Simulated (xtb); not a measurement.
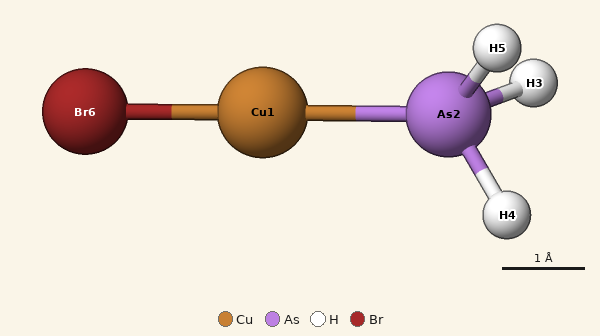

Figure 1. The structure as given in the input (ball-and-stick view, seen at a tilt; atoms are numbered from 1 in the order of the input). Sticks mark near contacts. Bond lengths as drawn: As–Cu 2.32 Å, As–H 1.48 Å and Br–Cu 2.21 Å.

**Run report: CuAsH₃Br, geometry relaxation (part 1 of 2)**

CuAsH₃Br (Cu(AsH3)Br), computed with GFN2-xTB (xtb 6.7.1).

The geometry comes from this level: GFN2-xTB.

Input (start.xyz):
```
6

Cu     0.00856     0.00088    -1.58255
As     0.00907    -0.02072     0.74063
H      0.78313    -0.98014     1.56158
H     -1.23071    -0.20813     1.53224
H      0.44741     1.14959     1.53834
Br    -0.01746     0.05852    -3.79024
```

File .CHRG:
```
0
```

File .UHF:
```
0
```

Run on 1 thread of Intel Xeon @ 2.50GHz (Skylake/Cascade Lake), 192 GiB of memory available, shared host.

Launch command:
```bash
xtb start.xyz --ohess vtight | tee start.out
```

The program's output:
```
* xtb version 6.7.1
   ID    Z sym.   atoms
    1   29 Cu     1
    2   33 As     2
    3    1 H      3-5
    4   35 Br     6

           -------------------------------------------------
          |                Calculation Setup                |
           -------------------------------------------------

          program call               : xtb start.xyz --ohess vtight
          coordinate file            : start.xyz
          omp threads                :                     1

           -------------------------------------------------
          |                 G F N 2 - x T B                 |
           -------------------------------------------------

      * Hamiltonian:
        H0-scaling (s, p, d)           1.850000    2.230000    2.230000
        zeta-weighting                 0.500000
      * Dispersion:
        s8                             2.700000
        a1                             0.520000
        a2                             5.000000
        s9                             5.000000
      * Repulsion:
        kExp                           1.500000    1.000000
        rExp                           1.000000
      * Coulomb:
        alpha                          2.000000
        third order                    shell-resolved
        anisotropic                    true
        a3                             3.000000
        a5                             4.000000
        cn-shift                       1.200000
        cn-exp                         4.000000
        max-rad                        5.000000

          ...................................................
          :                      SETUP                      :
          :.................................................:
          :  # basis functions                  33          :
          :  # atomic orbitals                  30          :
          :  # shells                           12          :
          :  # electrons                        26          :
          :  max. iterations                   250          :
          :  Hamiltonian                  GFN2-xTB          :
          :  restarted?                      false          :
          :  GBSA solvation                  false          :
          :  PC potential                    false          :
          :  electronic temp.          300.0000000     K    :
          :  accuracy                    1.0000000          :
          :  -> integral cutoff          0.2500000E+02      :
          :  -> integral neglect         0.1000000E-07      :
          :  -> SCF convergence          0.1000000E-05 Eh   :
          :  -> wf. convergence          0.1000000E-03 e    :
          :  Broyden damping             0.4000000          :
          :  net charge                          0          :
          :  unpaired electrons                  0          :
          ...................................................

 iter      E             dE          RMSdq      gap      omega  full diag
   1    -11.9269235 -0.119269E+02  0.730E+00    4.85       0.0  T
   2    -11.9354702 -0.854668E-02  0.485E+00    3.76       1.0  T
   3    -11.9378377 -0.236750E-02  0.142E+00    3.03       1.0  T
   4    -11.9387103 -0.872594E-03  0.114E+00    3.24       1.0  T
   5    -11.9392617 -0.551430E-03  0.631E-01    3.30       1.0  T
   6    -11.9399256 -0.663836E-03  0.270E-01    3.48       1.0  T
   7    -11.9399752 -0.495991E-04  0.181E-01    3.43       1.0  T
   8    -11.9399894 -0.142579E-04  0.881E-02    3.41       1.0  T
   9    -11.9400033 -0.138456E-04  0.343E-02    3.42       1.2  T
  10    -11.9400035 -0.216132E-06  0.950E-03    3.42       4.3  T
  11    -11.9400035 -0.654151E-07  0.334E-03    3.42      12.2  T
  12    -11.9400036 -0.698671E-08  0.142E-03    3.42      28.7  T
  13    -11.9400036 -0.246747E-08  0.510E-04    3.42      80.0  T
  14    -11.9400036 -0.215012E-09  0.167E-04    3.42     245.0  T

   *** convergence criteria satisfied after 14 iterations ***

         #    Occupation            Energy/Eh            Energy/eV
      -------------------------------------------------------------
         1        2.0000           -0.7827338             -21.2993
       ...           ...                  ...                  ...
         7        2.0000           -0.3858014             -10.4982
         8        2.0000           -0.3857908             -10.4979
         9        2.0000           -0.3762822             -10.2392
        10        2.0000           -0.3709095             -10.0930
        11        2.0000           -0.3709051             -10.0928
        12        2.0000           -0.3585466              -9.7566
        13        2.0000           -0.3585407              -9.7564 (HOMO)
        14                         -0.2330019              -6.3403 (LUMO)
        15                         -0.2326066              -6.3295
        16                         -0.1005658              -2.7365
        17                         -0.0864854              -2.3534
        18                         -0.0862437              -2.3468
       ...                                ...                  ...
        30                          0.9285377              25.2668
      -------------------------------------------------------------
                  HL-Gap            0.1255388 Eh            3.4161 eV
             Fermi-level           -0.2957713 Eh           -8.0483 eV

 SCC (total)                   0 d,  0 h,  0 min,  0.014 sec
 SCC setup                      ...        0 min,  0.000 sec (  0.944%)
 Dispersion                     ...        0 min,  0.000 sec (  0.278%)
 classical contributions        ...        0 min,  0.000 sec (  0.142%)
 integral evaluation            ...        0 min,  0.002 sec ( 13.454%)
 iterations                     ...        0 min,  0.007 sec ( 50.439%)
 molecular gradient             ...        0 min,  0.003 sec ( 23.251%)
 printout                       ...        0 min,  0.000 sec (  1.179%)

         :::::::::::::::::::::::::::::::::::::::::::::::::::::
         ::                     SUMMARY                     ::
         :::::::::::::::::::::::::::::::::::::::::::::::::::::
         :: total energy             -11.913002359207 Eh    ::
         :: gradient norm              0.000621627293 Eh/a0 ::
         :: HOMO-LUMO gap              3.416084395888 eV    ::
         ::.................................................::
         :: SCC energy               -11.940003093563 Eh    ::
         :: -> isotropic ES            0.028288290683 Eh    ::
         :: -> anisotropic ES          0.003913196348 Eh    ::
         :: -> anisotropic XC         -0.019899395766 Eh    ::
         :: -> dispersion             -0.003424646935 Eh    ::
         :: repulsion energy           0.027000734356 Eh    ::
         :: add. restraining           0.000000000000 Eh    ::
         :: total charge               0.000000000000 e     ::
         :::::::::::::::::::::::::::::::::::::::::::::::::::::

      -----------------------------------------------------------
     |                   =====================                   |
     |                        A N C O P T                        |
     |                   =====================                   |
     |               Approximate Normal Coordinate               |
     |                Rational Function Optimizer                |
      -----------------------------------------------------------
      -----------------------------------------------------------
     |                   =====================                   |
     |                        A N C O P T                        |
     |                   =====================                   |
     |               Approximate Normal Coordinate               |
     |                Rational Function Optimizer                |
      -----------------------------------------------------------

          ...................................................
          :                      SETUP                      :
          :.................................................:
          :   optimization level         verytight          :
          :   max. optcycles                   200          :
          :   ANC micro-cycles                  20          :
          :   degrees of freedom                12          :
          :.................................................:
          :   RF solver                   davidson          :
          :   write xtbopt.log                true          :
          :   linear?                        false          :
          :   energy convergence         0.1000000E-06 Eh   :
          :   grad. convergence          0.2000000E-03 Eh/α :
          :   maxmium RF displ.          1.0000000          :
          :   Hlow (freq-cutoff)         0.1000000E-01      :
          :   Hmax (freq-cutoff)         5.0000000          :
          :   S6 in model hess.         20.0000000          :
          ...................................................

generating ANC from exact Hessian ...
Using Lindh-Hessian (1995)
 Shifting diagonal of input Hessian by    1.0627233452121973E-002
 Lowest  eigenvalues of input Hessian
    0.010000    0.010416    0.000000    0.000000    0.000000    0.000000
    0.000000    0.000000    0.013592    0.013662    0.025213    0.025289
    0.025555    0.058870    0.197499    0.476902    0.480288    0.483109
 Highest eigenvalues
    0.025555    0.058870    0.197499    0.476902    0.480288    0.483109

........................................................................
.............................. CYCLE    1 ..............................
........................................................................

 iter      E             dE          RMSdq      gap      omega  full diag
   1    -11.9400036 -0.119400E+02  0.569E-05    3.42       0.0  T
   2    -11.9400036 -0.248690E-11  0.357E-05    3.42    1144.5  T
   3    -11.9400036 -0.852651E-13  0.189E-05    3.42    2162.9  T
     SCC iter.                  ...        0 min,  0.002 sec
     gradient                   ...        0 min,  0.003 sec
 * total energy  :   -11.9130024 Eh     change       -0.7037926E-11 Eh
   gradient norm :     0.0006126 Eh/α   predicted     0.0000000E+00 (-100.00%)
   displ. norm   :     0.0132667 α      lambda       -0.2120068E-05
   maximum displ.:     0.0096917 α      in ANC's #4, #5, #3, ...

........................................................................
.............................. CYCLE    2 ..............................
........................................................................

 iter      E             dE          RMSdq      gap      omega  full diag
   1    -11.9399523 -0.119400E+02  0.285E-02    3.41       0.0  T
   2    -11.9399524 -0.271926E-07  0.171E-02    3.41       2.4  T
   3    -11.9399524 -0.168832E-07  0.412E-03    3.41       9.9  T
   4    -11.9399524 -0.402147E-08  0.172E-03    3.41      23.8  T
   5    -11.9399524 -0.125650E-08  0.736E-04    3.41      55.5  T
   6    -11.9399524 -0.296250E-09  0.320E-04    3.41     127.5  T
     SCC iter.                  ...        0 min,  0.003 sec
     gradient                   ...        0 min,  0.003 sec
 * total energy  :   -11.9130029 Eh     change       -0.5693333E-06 Eh
   gradient norm :     0.0002434 Eh/α   predicted    -0.1058835E-05 (  85.98%)
   displ. norm   :     0.0067231 α      lambda       -0.1028540E-05
   maximum displ.:     0.0059800 α      in ANC's #5, #6, #2, ...

........................................................................
.............................. CYCLE    3 ..............................
........................................................................

 iter      E             dE          RMSdq      gap      omega  full diag
   1    -11.9399375 -0.119399E+02  0.224E-02    3.42       0.0  T
   2    -11.9399375 -0.773514E-08  0.134E-02    3.42       3.1  T
   3    -11.9399375 -0.376604E-08  0.185E-03    3.42      22.0  T
   4    -11.9399375 -0.291420E-09  0.538E-04    3.42      75.9  T
   5    -11.9399375 -0.551204E-10  0.180E-04    3.42     226.5  T
     SCC iter.                  ...        0 min,  0.002 sec
     gradient                   ...        0 min,  0.003 sec
 * total energy  :   -11.9130034 Eh     change       -0.4876863E-06 Eh
   gradient norm :     0.0001941 Eh/α   predicted    -0.5140682E-06 (   5.41%)
   displ. norm   :     0.0045719 α      lambda       -0.2443096E-06
   maximum displ.:     0.0037491 α      in ANC's #4, #2, #5, ...

........................................................................
.............................. CYCLE    4 ..............................
........................................................................

 iter      E             dE          RMSdq      gap      omega  full diag
   1    -11.9399506 -0.119400E+02  0.867E-03    3.42       0.0  T
   2    -11.9399506 -0.618481E-08  0.561E-03    3.42       7.3  T
   3    -11.9399506 -0.373058E-08  0.169E-03    3.42      24.2  T
   4    -11.9399506 -0.823364E-09  0.687E-04    3.42      59.4  T
   5    -11.9399506 -0.192470E-09  0.324E-04    3.42     126.1  T
     SCC iter.                  ...        0 min,  0.002 sec
     gradient                   ...        0 min,  0.003 sec
 * total energy  :   -11.9130036 Eh     change       -0.1579374E-06 Eh
   gradient norm :     0.0000331 Eh/α   predicted    -0.1234137E-06 ( -21.86%)
   displ. norm   :     0.0022548 α      lambda       -0.3666720E-07
   maximum displ.:     0.0016597 α      in ANC's #2, #4, #3, ...

........................................................................
.............................. CYCLE    5 ..............................
........................................................................

 iter      E             dE          RMSdq      gap      omega  full diag
   1    -11.9399481 -0.119399E+02  0.281E-03    3.42       0.0  T
   2    -11.9399481 -0.346532E-09  0.175E-03    3.42      23.3  T
   3    -11.9399481 -0.245114E-09  0.441E-04    3.42      92.6  T
   4    -11.9399481 -0.472351E-10  0.183E-04    3.42     222.5  T
     SCC iter.                  ...        0 min,  0.002 sec
     gradient                   ...        0 min,  0.003 sec
 * total energy  :   -11.9130036 Eh     change       -0.3686658E-07 Eh
   gradient norm :     0.0000179 Eh/α   predicted    -0.1707685E-07 ( -53.68%)
   displ. norm   :     0.0025777 α      lambda       -0.2502370E-07
   maximum displ.:     0.0024047 α      in ANC's #2, #3, #4, ...

   *** GEOMETRY OPTIMIZATION CONVERGED AFTER 5 ITERATIONS ***

------------------------------------------------------------------------
 total energy gain   :        -0.0000013 Eh       -0.0008 kcal/mol
 total RMSD          :         0.0039942 a0        0.0021 Å
 total power (kW/mol):        -0.0006573 (step)   -0.0830 (real)
------------------------------------------------------------------------

 ANCopt (total)                0 d,  0 h,  0 min,  0.040 sec
 optimizer setup                ...        0 min,  0.000 sec (  0.319%)
 model hessian                  ...        0 min,  0.000 sec (  0.399%)
 ANC generation                 ...        0 min,  0.000 sec (  0.324%)
 coordinate transformation      ...        0 min,  0.000 sec (  0.166%)
 single point calculation       ...        0 min,  0.038 sec ( 95.503%)
 optimization log               ...        0 min,  0.000 sec (  1.131%)
 hessian update                 ...        0 min,  0.000 sec (  0.114%)
 rational function              ...        0 min,  0.000 sec (  1.103%)

================
 final structure:
================
6
 xtb: 6.7.1
Cu           0.01072771939858        0.00030536134577       -1.58308050635908
As           0.00858576875813       -0.01899492241174        0.74073378118906
H            0.78288786894628       -0.98191029654219        1.55976185490675
H           -1.23087884560051       -0.20781294208785        1.53158746731597
H            0.44548022388537        1.14906967333854        1.54204502213804
Br          -0.01680273538785        0.05934312635746       -3.79104761919074

 Bond Distances (Angstroems)
```

Run time: the xtb run behind this (6 atoms in its input) took 0.42 s of wall time on one thread of Intel Xeon Platinum 8175M (Skylake/Cascade Lake). The machine was shared with other jobs.
